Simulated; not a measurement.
## armchair GaN nanoribbon (N = 3, H edges): bands by functional and under strain

Wanted: the relaxed geometry and the bands of the armchair GaN nanoribbon (N = 3, H edges).

Main program and level: unnamed code; DFT PBE, plane waves, PAW; relaxation of a wire's period, in the first sound run; inputs show where later runs differ.

**1. Set-up**

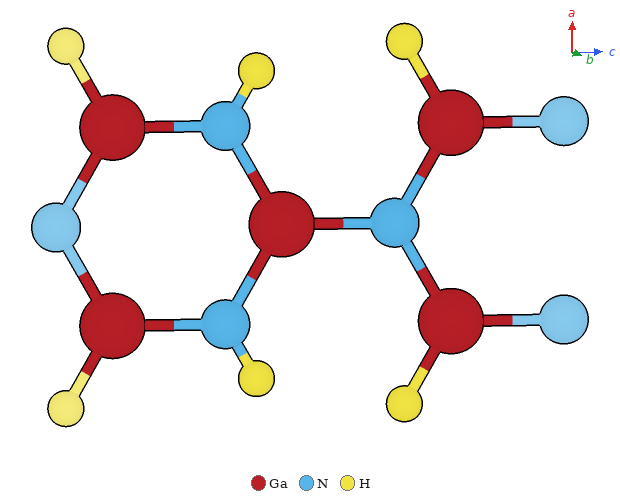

Start, viewed from the side, with the c axis across the page; gallium red, nitrogen blue, hydrogen yellow. Some periodic images of atoms are drawn too.

The cell holds 10 atoms: 3 Ga, 3 N and 4 H. Its edges and angles: a = 12.854 Å, b = 7.000 Å, c = 5.550 Å, α = 90.0°, β = 90.0°, γ = 90.0°. Vacuum lies along a and b. The structure's axis is c.

**2. Relaxation of atoms and period**

Band widths follow the bond lengths, so the wire is relaxed first. The atoms and the third cell vector are free; the box across stays fixed as vacuum. A Fermi-Dirac smearing is set since the result may be a metal. The pressure printed is a third of the stress's trace over the whole box, vacuum included; only the stress along the axis is relaxed.

Contents of input.yaml:

```yaml
crystal:
  lattice:
    - [12.854, 0.0, 0.0]
    - [0.0, 7.0, 0.0]
    - [0.0, 0.0, 5.55]
  atoms:
    - { symbol: Ga, position: [0.375371003, 0.5, 0.0] }
    - { symbol: Ga, position: [0.624654805, 0.5, 0.0] }
    - { symbol: "N", position: [0.375371003, 0.5, 0.333333333] }
    - { symbol: "N", position: [0.624654805, 0.5, 0.333333333] }
    - { symbol: H, position: [0.306649522, 0.5, 0.425225225] }
    - { symbol: H, position: [0.693376285, 0.5, 0.425225225] }
    - { symbol: Ga, position: [0.500012904, 0.5, 0.5] }
    - { symbol: "N", position: [0.500012904, 0.5, 0.833333333] }
    - { symbol: H, position: [0.272288782, 0.5, 0.862162162] }
    - { symbol: H, position: [0.727737026, 0.5, 0.862162162] }
kpoints:
  mp_grid: { grid: [1, 1, 15] }
scf:
  occupations: { method: fermi_dirac, width: 0.05 }
hamiltonian:
  xc: pbe
relax:
  cell: { fix: [a, b, alpha, beta, gamma] }
  max_steps: 60
```

On the command line:

```sh
$ dft run input.yaml --threads 4 --pin off --max-ram 16384MiB --backend cpu --events-out ev --progress --plain --runs-dir out
```

Numbers of over 12 decimals in the logs are rounded to 6 here.

The program printed:

```text
Engine: dft, x86_64-unknown-linux-gnu
Pseudopotentials: kind: paw
Pseudopotential: Ga, paw, valence charge 13, recommended cutoff 420 eV (normal), Ga.paw
Pseudopotential: N, paw, valence charge 5, recommended cutoff 420 eV (normal), N.paw
Pseudopotential: H, paw, valence charge 1, recommended cutoff 420 eV (normal), H.paw
Functional definition: PBE
  parameter kappa = 0.804
  parameter beta = 0.066725
  exchange = pbe_x(kappa = kappa, mu = beta*pi^2/3)
  correlation = pbe_c(beta = beta)
Crystal: 10 atoms, lattice volume = 499.378 Å³
Basis set: ecut = 420 eV, 9743 PW (Γ), exchange–correlation on 180×96×80 points (8 copies of the dense FFT grid, shifted against one another)
Bands: 39, of which v1, the nominal top of the filled ones, is band 29 counted from 1 (28 counted from 0)
Symmetry: 4 space group operations
Space group: Pmm2 (ITA 25), of the structure as read, at distance tolerance 7.9e-5 Å
k-points: 8 of 15 (time reversal used)
Non-local potential: Ga, projectors of the file, l = 0: 2, l = 1: 2, l = 2: 3, l = 3: 1
Non-local potential: N, projectors of the file, l = 0: 2, l = 1: 2, l = 2: 1
Non-local potential: H, projectors of the file, l = 0: 2, l = 1: 1
PAW form: soft (Blöchl's): semilocal exchange-correlation on the pseudo side does not see the compensation charge
PAW one-centre angular grid: Ga, 590 points (default); XC on 64 Gauss nodes
PAW one-centre angular grid: N, 110 points (default); XC on 64 Gauss nodes
PAW one-centre angular grid: H, 110 points (default); XC on 64 Gauss nodes
Initial density: superposition of atomic densities (neutral atoms: chi_scale 0, normalization atom), corrected by the library's trained network
Initial wavefunctions: pseudopotential atomic-orbital guess
Functional: x = pbe(κ = 0.804, μ = 0.219515), c = pbe(β = 0.066725)
SCF iter   1: F=—  HF=-12564.855835 eV  |F-HF|=—  |Δ(HF+E_count)|=         —  Δρ=1.85e-3  dr2=1.35e-2  ethr=1.77e-3  ⟨swp⟩=8.2  Hψ=1604  notcnv=0  defer=4
preconditioner: auto → Resta (q_TF=auto, 1.906 Å⁻¹)  ε∞=1.7  [insulator: Δε(μ)=3.562 eV  Ē_g=14.808 eV  σ=0.050 eV  W_gap=1.00  n_scr=60 (ndim 8)  ℏωp=12.7 eV  f_vac=0.691  D(μ)=0.00/eV (n_scr^D=0)  ε∞_Penn≈1.7  vacuum switching on, ρ_ref=1.6e-2 e/Å³]
SCF iter   2: F=—  HF=-12564.863728 eV  |F-HF|=—  |Δ(HF+E_count)|=   7.89e-3  Δρ=9.41e-4  dr2=4.41e-3  ethr=2.32e-5  ⟨swp⟩=2.1  Hψ=579  notcnv=0  defer=20
SCF iter   3: F=—  HF=-12564.865736 eV  |F-HF|=—  |Δ(HF+E_count)|=   2.01e-3  Δρ=5.14e-4  dr2=1.11e-3  ethr=7.60e-6  ⟨swp⟩=2.0  Hψ=523  notcnv=0  defer=20
SCF iter   4: F=—  HF=-12564.866504 eV  |F-HF|=—  |Δ(HF+E_count)|=   7.69e-4  Δρ=2.00e-4  dr2=1.98e-4  ethr=1.92e-6  ⟨swp⟩=2.0  Hψ=456  notcnv=0  defer=20
SCF iter   5: F=—  HF=-12564.866612 eV  |F-HF|=—  |Δ(HF+E_count)|=   1.07e-4  Δρ=4.58e-5  dr2=1.17e-5  ethr=3.42e-7  ⟨swp⟩=2.0  Hψ=484  notcnv=0  defer=20
SCF iter   6: F=—  HF=-12564.866541 eV  |F-HF|=—  |Δ(HF+E_count)|=   7.10e-5  Δρ=1.78e-5  dr2=1.38e-6  ethr=2.02e-8  ⟨swp⟩=2.9  Hψ=565  notcnv=0  defer=20
SCF iter   7: F=—  HF=-12564.866541 eV  |F-HF|=—  |Δ(HF+E_count)|=   8.67e-7  Δρ=6.63e-6  dr2=1.87e-7  ethr=2.38e-9  ⟨swp⟩=2.0  Hψ=522  notcnv=0  defer=20
SCF iter   8: F=-12564.866542 eV  HF=-12564.866542 eV  |F-HF|=3.88e-8  |Δ(HF+E_count)|=   1.32e-7  Δρ=1.98e-6  dr2=1.88e-8  ethr=1.72e-10  ⟨swp⟩=4.8  Hψ=1054  notcnv=0
SCF 1 converged in 8 iterations: F = -12564.866542 eV  dr2 = 1.88e-8
  greatest PAW one-centre occupation: 0.996 electrons in one spin orbital (limit 2), on the Ga atom at site 6 (counted from 0), in its partial waves of l = 2
relax step   1: F+E_penalty+E_count = -12564.86654166 eV  Δ(F+E_penalty+E_count) = +0.000e0 eV  max|allowed force component| = 6.385e-1 eV/Å  Δτ_max = 0.0000 Å  P = -0.002 GPa  Ω = 499.378 Å³  fix = [a, b, alpha, beta, gamma]  reactions: a -0.075, b +0.126 GPa  (8 SCF iters, dr2 threshold 1.00e-7 eV, accepted)
Crystal: 10 atoms, lattice volume = 500.686 Å³
Basis set: ecut = 420 eV, 9775 PW (Γ), exchange–correlation on 180×96×80 points (8 copies of the dense FFT grid, shifted against one another)
Initial density: handed on by an earlier stage of this run
Initial wavefunctions: those handed on with the density
iter 1 solved again at ethr=1.25e-4 eV; its pass at ethr=3.10e-3 eV (dr2=7.25e-2 eV) is discarded
SCF iter   1: F=—  HF=-12564.982158 eV  |F-HF|=—  |Δ(HF+E_count)|=         —  Δρ=4.16e-3  dr2=7.81e-2  ethr=1.25e-4  ⟨swp⟩=2.1  Hψ=1550  notcnv=0
preconditioner: auto → Resta (q_TF=auto, 1.905 Å⁻¹)  ε∞=1.7  [insulator: Δε(μ)=3.646 eV  Ē_g=14.808 eV  σ=0.050 eV  W_gap=1.00  n_scr=60 (ndim 8)  ℏωp=12.6 eV  f_vac=0.692  D(μ)=0.00/eV (n_scr^D=0)  ε∞_Penn≈1.7  vacuum switching on, ρ_ref=1.6e-2 e/Å³]
SCF iter   2: F=—  HF=-12564.961630 eV  |F-HF|=—  |Δ(HF+E_count)|=   2.05e-2  Δρ=1.94e-3  dr2=9.91e-3  ethr=1.25e-4  ⟨swp⟩=2.8  Hψ=498  notcnv=0
SCF iter   3: F=—  HF=-12564.960716 eV  |F-HF|=—  |Δ(HF+E_count)|=   9.15e-4  Δρ=9.48e-4  dr2=3.34e-3  ethr=1.71e-5  ⟨swp⟩=2.0  Hψ=544  notcnv=0
SCF iter   4: F=—  HF=-12564.960244 eV  |F-HF|=—  |Δ(HF+E_count)|=   4.72e-4  Δρ=3.34e-4  dr2=2.80e-4  ethr=5.75e-6  ⟨swp⟩=2.0  Hψ=434  notcnv=0
SCF iter   5: F=—  HF=-12564.960241 eV  |F-HF|=—  |Δ(HF+E_count)|=   2.52e-6  Δρ=1.34e-4  dr2=8.46e-5  ethr=4.83e-7  ⟨swp⟩=2.0  Hψ=540  notcnv=0
SCF iter   6: F=—  HF=-12564.960232 eV  |F-HF|=—  |Δ(HF+E_count)|=   9.12e-6  Δρ=2.51e-5  dr2=2.25e-6  ethr=1.46e-7  ⟨swp⟩=2.0  Hψ=433  notcnv=0
SCF iter   7: F=-12564.960233 eV  HF=-12564.960234 eV  |F-HF|=1.14e-7  |Δ(HF+E_count)|=   1.39e-6  Δρ=8.38e-6  dr2=2.55e-7  ethr=1.72e-9  ⟨swp⟩=5.0  Hψ=1101  notcnv=0
SCF 2 converged in 7 iterations: F = -12564.960233 eV  dr2 = 2.55e-7
relax step   2: F+E_penalty+E_count = -12564.96023346 eV  Δ(F+E_penalty+E_count) = -9.369e-2 eV  max|allowed force component| = 2.465e-1 eV/Å  Δτ_max = 0.0474 Å  P = -0.016 GPa  Ω = 500.686 Å³  energy of the carried Pulay correction = -6.694e-4 eV  fix = [a, b, alpha, beta, gamma]  reactions: a -0.058, b +0.125 GPa  (7 SCF iters, dr2 threshold 1.00e-6 eV, accepted)
Crystal: 10 atoms, lattice volume = 502.442 Å³
Basis set: ecut = 420 eV, 9835 PW (Γ), exchange–correlation on 180×96×80 points (8 copies of the dense FFT grid, shifted against one another)
iter 1 solved again at ethr=2.48e-5 eV; its pass at ethr=3.10e-3 eV (dr2=1.44e-2 eV) is discarded
SCF iter   1: F=—  HF=-12564.971389 eV  |F-HF|=—  |Δ(HF+E_count)|=         —  Δρ=1.76e-3  dr2=1.20e-2  ethr=2.48e-5  ⟨swp⟩=2.2  Hψ=1526  notcnv=0
preconditioner: auto → Resta (q_TF=auto, 1.904 Å⁻¹)  ε∞=1.7  [insulator: Δε(μ)=3.631 eV  Ē_g=14.794 eV  σ=0.050 eV  W_gap=1.00  n_scr=60 (ndim 8)  ℏωp=12.6 eV  f_vac=0.691  D(μ)=0.00/eV (n_scr^D=0)  ε∞_Penn≈1.7  vacuum switching on, ρ_ref=1.6e-2 e/Å³]
SCF iter   2: F=—  HF=-12564.968395 eV  |F-HF|=—  |Δ(HF+E_count)|=   2.99e-3  Δρ=7.41e-4  dr2=1.31e-3  ethr=2.07e-5  ⟨swp⟩=2.0  Hψ=400  notcnv=0
SCF iter   3: F=—  HF=-12564.968396 eV  |F-HF|=—  |Δ(HF+E_count)|=   1.26e-6  Δρ=3.86e-4  dr2=6.75e-4  ethr=2.27e-6  ⟨swp⟩=2.0  Hψ=544  notcnv=0
SCF iter   4: F=—  HF=-12564.968279 eV  |F-HF|=—  |Δ(HF+E_count)|=   1.17e-4  Δρ=1.35e-4  dr2=4.94e-5  ethr=1.16e-6  ⟨swp⟩=2.0  Hψ=400  notcnv=0
SCF iter   5: F=—  HF=-12564.968288 eV  |F-HF|=—  |Δ(HF+E_count)|=   8.73e-6  Δρ=4.28e-5  dr2=8.91e-6  ethr=8.52e-8  ⟨swp⟩=2.0  Hψ=492  notcnv=0
SCF iter   6: F=-12564.968288 eV  HF=-12564.968287 eV  |F-HF|=9.17e-8  |Δ(HF+E_count)|=   4.89e-7  Δρ=1.09e-5  dr2=4.31e-7  ethr=1.72e-9  ⟨swp⟩=3.1  Hψ=1191  notcnv=0
SCF 3 converged in 6 iterations: F = -12564.968288 eV  dr2 = 4.31e-7
relax step   3: F+E_penalty+E_count = -12564.96828757 eV  Δ(F+E_penalty+E_count) = -8.054e-3 eV  max|allowed force component| = 1.047e-1 eV/Å  Δτ_max = 0.0226 Å  P = +0.034 GPa  Ω = 502.442 Å³  energy of the carried Pulay correction = -1.566e-3 eV  fix = [a, b, alpha, beta, gamma]  reactions: a +0.033, b +0.123 GPa  (6 SCF iters, dr2 threshold 1.00e-6 eV, accepted)
[...]
relax step   4: F+E_penalty+E_count = -12564.96866452 eV  Δ(F+E_penalty+E_count) = -3.769e-4 eV  max|allowed force component| = 4.249e-2 eV/Å  Δτ_max = 0.0088 Å  P = +0.029 GPa  Ω = 502.891 Å³  energy of the carried Pulay correction = -1.795e-3 eV  fix = [a, b, alpha, beta, gamma]  reactions: a -0.030, b +0.122 GPa  (5 SCF iters, dr2 threshold 6.85e-7 eV, accepted)
[...]
relax step   5: F+E_penalty+E_count = -12564.96857683 eV  Δ(F+E_penalty+E_count) = +8.769e-5 eV  max|allowed force component| = 2.229e-2 eV/Å  Δτ_max = 0.0043 Å  P = +0.046 GPa  Ω = 503.425 Å³  energy of the carried Pulay correction = -2.066e-3 eV  fix = [a, b, alpha, beta, gamma]  reactions: a +0.013, b +0.122 GPa  (6 SCF iters, dr2 threshold 1.13e-7 eV, accepted)
[...]
relax step   6: F+E_penalty+E_count = -12564.96860897 eV  Δ(F+E_penalty+E_count) = -3.214e-5 eV  max|allowed force component| = 4.118e-3 eV/Å  Δτ_max = 0.0009 Å  P = +0.043 GPa  Ω = 503.392 Å³  energy of the carried Pulay correction = -2.049e-3 eV  fix = [a, b, alpha, beta, gamma]  reactions: a +0.008, b +0.122 GPa  (5 SCF iters, dr2 threshold 3.10e-8 eV, accepted)
Initial wavefunctions: pseudopotential atomic-orbital guess (no wavefunctions were taken with the density)
iter 1 solved again at ethr=2.63e-7 eV; its pass at ethr=3.10e-3 eV (dr2=1.52e-4 eV) is discarded
SCF iter   1: F=—  HF=-12564.965005 eV  |F-HF|=—  |Δ(HF+E_count)|=         —  Δρ=1.10e-4  dr2=1.81e-6  ethr=2.63e-7  ⟨swp⟩=3.1  Hψ=2492  notcnv=0
preconditioner: auto → Resta (q_TF=auto, 1.903 Å⁻¹)  ε∞=1.7  [insulator: Δε(μ)=3.640 eV  Ē_g=14.781 eV  σ=0.050 eV  W_gap=1.00  n_scr=60 (ndim 8)  ℏωp=12.6 eV  f_vac=0.691  D(μ)=0.00/eV (n_scr^D=0)  ε∞_Penn≈1.7  vacuum switching on, ρ_ref=1.6e-2 e/Å³]
SCF iter   2: F=—  HF=-12564.968839 eV  |F-HF|=—  |Δ(HF+E_count)|=   3.83e-3  Δρ=5.52e-5  dr2=5.50e-7  ethr=3.12e-9  ⟨swp⟩=2.0  Hψ=613  notcnv=0
SCF iter   3: F=—  HF=-12564.970394 eV  |F-HF|=—  |Δ(HF+E_count)|=   1.56e-3  Δρ=1.95e-5  dr2=1.64e-7  ethr=9.48e-10  ⟨swp⟩=3.0  Hψ=566  notcnv=0
SCF iter   4: F=—  HF=-12564.970722 eV  |F-HF|=—  |Δ(HF+E_count)|=   3.28e-4  Δρ=2.34e-6  dr2=2.20e-8  ethr=2.83e-10  ⟨swp⟩=3.1  Hψ=556  notcnv=0
SCF iter   5: F=—  HF=-12564.970728 eV  |F-HF|=—  |Δ(HF+E_count)|=   6.58e-6  Δρ=1.72e-6  dr2=1.79e-8  ethr=3.80e-11  ⟨swp⟩=2.6  Hψ=549  notcnv=0
SCF iter   6: F=—  HF=-12564.970729 eV  |F-HF|=—  |Δ(HF+E_count)|=   7.07e-7  Δρ=4.06e-7  dr2=8.95e-10  ethr=3.09e-11  ⟨swp⟩=2.0  Hψ=400  notcnv=0
SCF iter   7: F=-12564.970729 eV  HF=-12564.970729 eV  |F-HF|=5.80e-9  |Δ(HF+E_count)|=   1.12e-7  Δρ=1.14e-7  dr2=5.84e-11  ethr=1.00e-12  ⟨swp⟩=4.0  Hψ=1239  notcnv=0
SCF 7 converged in 7 iterations: F = -12564.970729 eV  dr2 = 5.84e-11
relax step   7: F+E_penalty+E_count = -12564.97072928 eV  Δ(F+E_penalty+E_count) = -2.120e-3 eV  max|allowed force component| = 3.496e-3 eV/Å  Δτ_max = 0.0000 Å  P = +0.048 GPa  Ω = 503.392 Å³  fix = [a, b, alpha, beta, gamma]  reactions: a +0.006, b +0.132 GPa  stress off target by 5.67e-3 GPa on what of the cell is left free  SCF on the basis re-selected at this cell (its energy is not comparable with the rows above)  (7 SCF iters)
basis re-selected at this cell: Δ(F+E_penalty+E_count) = -2.120e-3 eV, ΔP = +0.005 GPa vs the last step (what re-selecting the basis moved, of the pressure what is left beyond the Pulay correction that the steps carried, after the strain that the cell walked since its last selection, with what the two solves' SCF thresholds leave and, on support functions, any second-order correction that the steps lacked; it is no m [...]
SCF converged after 7 iterations
Free energy (F): -12564.970729 eV
Harris-Foulkes:  -12564.970729 eV  (|F-HF|=5.80e-9)
Internal energy: -12564.970729 eV  (E = F + TS)
E sigma→0 (E₀):  -12564.970729 eV
Fermi energy:    -1.508515 eV
--- Per-component energies (eV) ---
  E_band       = -733.663144
  E_kinetic    = 789.076883
  E_local      = -17993.156060  (includes V_loc(G=0)·N_el)
  E_nonlocal   = 1421.767243
  E_hartree    = 8395.229068
  E_xc         = -418.350396
  E_vxc        = -442.417915  (∫ρ·V_xc dr)
  E_paw        = -6354.387186  (= ΣΔE_a)
  E_vpaw       = -1299.385812  (= ΣTr[D̂ρ^β])
  E_aug_tail   = -0.005173  (compensation charges beyond the density's cutoff)
  E_ewald      = 1594.854893
  E_smearing   = -0.000000  (= −TS)
  E_closure    = -0.000000  (closes the sum)
  Σ components = -12564.970729   (vs F -12564.970729, Δ=0.00e0)
--- Forces (eV/Å), atoms counted from 1 ---
  atom   1  Ga    -0.00019701     0.00000000     0.00147773
  atom   2  Ga     0.00019701    -0.00000000     0.00147773
  atom   3  N     -0.00241556     0.00000000    -0.00349579
  atom   4  N      0.00241556    -0.00000000    -0.00349579
  atom   5  H      0.00013430     0.00000000     0.00035279
  atom   6  H     -0.00013430    -0.00000000     0.00035279
  atom   7  Ga    -0.00000000    -0.00000000     0.00305610
  atom   8  N     -0.00000000    -0.00000000     0.00072591
  atom   9  H      0.00002958     0.00000000    -0.00022596
  atom  10  H     -0.00002958    -0.00000000    -0.00022596
  max |Σ_I F_I| component: 4.45e-7 eV/Å
--- Stress (GPa, compression-positive) ---
        0.005556      -0.000000      -0.000000
       -0.000000       0.131929       0.000000
       -0.000000       0.000000       0.005670
  P = ⅓ Tr σ = 0.0477 GPa (0.477 kbar)
--- Relaxed structure (6 steps of the walk, 6 accepted, 1 SCFs on fresh bases) ---
  F+E_penalty+E_count = -12564.97072928 eV   max|allowed force component| = 3.496e-3 eV/Å   (the final SCF, on the basis selected at the relaxed cell)
  cell:  # Å, volume = 503.3922 Å³
    - [12.854, 0.0, 0.0]
    - [0.0, 7.0, 0.0]
    - [0.0, 0.0, 5.594614]
  atoms:
    - { symbol: Ga, position: [0.373813, 0.500000, 0.00112218] }
    - { symbol: Ga, position: [0.626213, 0.500000, 0.00112218] }
    - { symbol: N, position: [0.380441, 0.500000, 0.328503] }
    - { symbol: N, position: [0.619585, 0.500000, 0.328503] }
    - { symbol: H, position: [0.311505, 0.500000, 0.418122] }
    - { symbol: H, position: [0.688521, 0.500000, 0.418122] }
    - { symbol: Ga, position: [0.5000129039, 0.500000, 0.509732] }
    - { symbol: N, position: [0.5000129039, 0.500000, 0.840669] }
    - { symbol: H, position: [0.268342, 0.500000, 0.864439] }
    - { symbol: H, position: [0.731684, 0.500000, 0.864439] }
```

It took 18 s on 4 threads of Intel Xeon Platinum 8488C (Sapphire Rapids), shared host; peak memory 0.89 GiB.

Relaxation path:

```csv
step,energy less that of the first step (eV),largest force component (eV/Å),pressure (GPa),volume (Å³)
1,0.0000,0.6385,0.00,499.38
2,-0.0937,0.2465,-0.02,500.69
3,-0.1017,0.1047,0.03,502.44
4,-0.1021,0.0425,0.03,502.89
5,-0.1020,0.0223,0.05,503.43
6,-0.1021,0.0041,0.04,503.39
7*,-0.1042,0.0035,0.05,503.39
```

Relaxation steps marked * repeat the geometry before them on a plane-wave basis chosen anew for their cell, so energy and pressure can jump there.

Forces are held to the 4 operations that the run works with; a distortion that breaks them can't arise in this run.

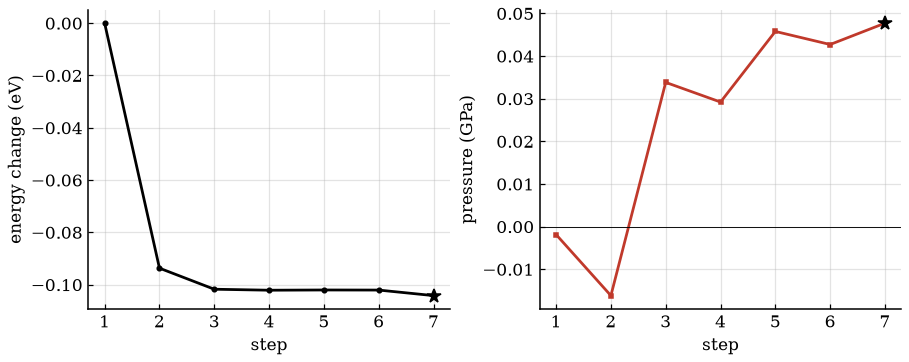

Energy and pressure along the relaxation. Stars mark steps on a basis chosen anew.

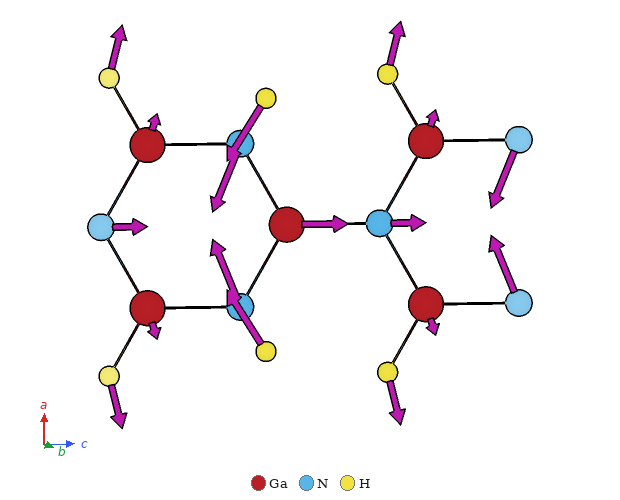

Displacements in the relaxation, exaggerated, measured against the changing cell; the longest in the cell stands for 0.07 Å. Some periodic images of atoms are drawn too.

```csv
cell as run,before,after,change
c (Å),5.550,5.595,+0.8 %
```

The atoms that moved most (Å, along periodic axes as changes of fractional coordinates times the final cell, across vacuum about the mean position):

```csv
atom,dx,dy,dz,length
H5,0.062,0.000,-0.040,0.074
H6,-0.062,0.000,-0.040,0.074
N4,-0.065,0.000,-0.027,0.071
N3,0.065,0.000,-0.027,0.071
Ga7,0.000,0.000,0.054,0.054
H9,-0.051,0.000,0.013,0.052
H10,0.051,0.000,0.013,0.052
N8,0.000,0.000,0.041,0.041
```

Final coordinates:

```cif
data_structure
_symmetry_space_group_name_H-M 'P 1'
_symmetry_Int_Tables_number 1
_cell_length_a 12.8540
_cell_length_b 7.0000
_cell_length_c 5.5946
_cell_angle_alpha 90.000
_cell_angle_beta 90.000
_cell_angle_gamma 90.000
_cell_volume 503.39
loop_
_atom_site_label
_atom_site_type_symbol
_atom_site_fract_x
_atom_site_fract_y
_atom_site_fract_z
_atom_site_occupancy
Ga1 Ga 0.37381 0.50000 0.00112 1
Ga2 Ga 0.62621 0.50000 0.00112 1
N3 N 0.38044 0.50000 0.32850 1
N4 N 0.61958 0.50000 0.32850 1
H5 H 0.31151 0.50000 0.41812 1
H6 H 0.68852 0.50000 0.41812 1
Ga7 Ga 0.50001 0.50000 0.50973 1
N8 N 0.50001 0.50000 0.84067 1
H9 H 0.26834 0.50000 0.86444 1
H10 H 0.73168 0.50000 0.86444 1
```

This step gave:

| Quantity | Value |
| --- | --- |
| cell length along the wire | 5.595 Å |

The cell's length comes to 5.595 Å with spin left out.

(Part 1 of 4 ends here.)

[Logs are printed without paths, hosts, clocks, repeated set-up lines and the standing remarks that a program may print on its own settings, such as how far it seeks lower states.]

[Hosts, paths, dates, database ids (printed as entryN), source tags and the programs' standing remarks are cut or masked in the printed files.]
